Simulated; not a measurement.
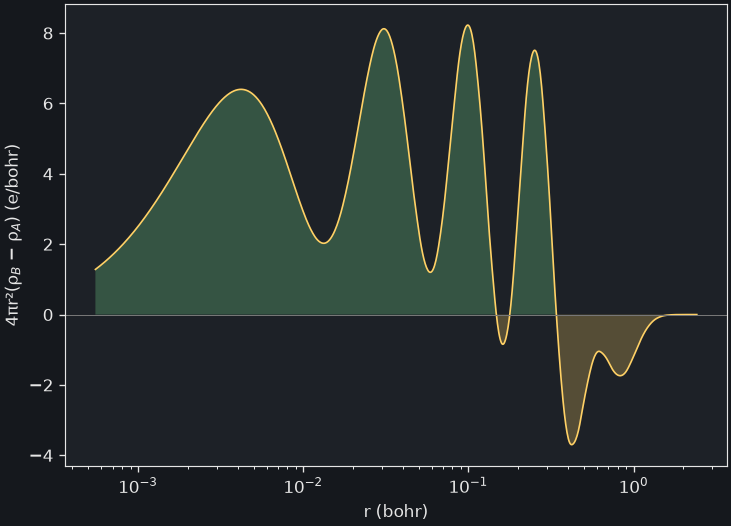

Two nuclei with the same 68 electrons, [Xe] 4f14, were computed: Np²⁵⁺; Pa²³⁺. The calculation used the in-house radial solver at this level: scalar-relativistic Kohn-Sham, LDA (Slater exchange, Perdew-Wang correlation), spin-polarised, spherical densities, finite nucleus.

The plot shows the radial density of run B less that of run A; on the logarithmic r axis, areas aren't charges.

**Which run is A and which is B? Where does the charge move?**

A is Pa²³⁺; B is Np²⁵⁺. B holds 1.4 electrons more than A where the difference is positive (most at r = 0.099 bohr) and 1.4 electrons fewer where it is negative (most at r = 0.42 bohr), with no net change. The larger nuclear charge draws every shell in.

Cost: of two timed runs behind this, the shorter needed 18 s of wall time and the longer 24 s, on one thread (processor not recorded).
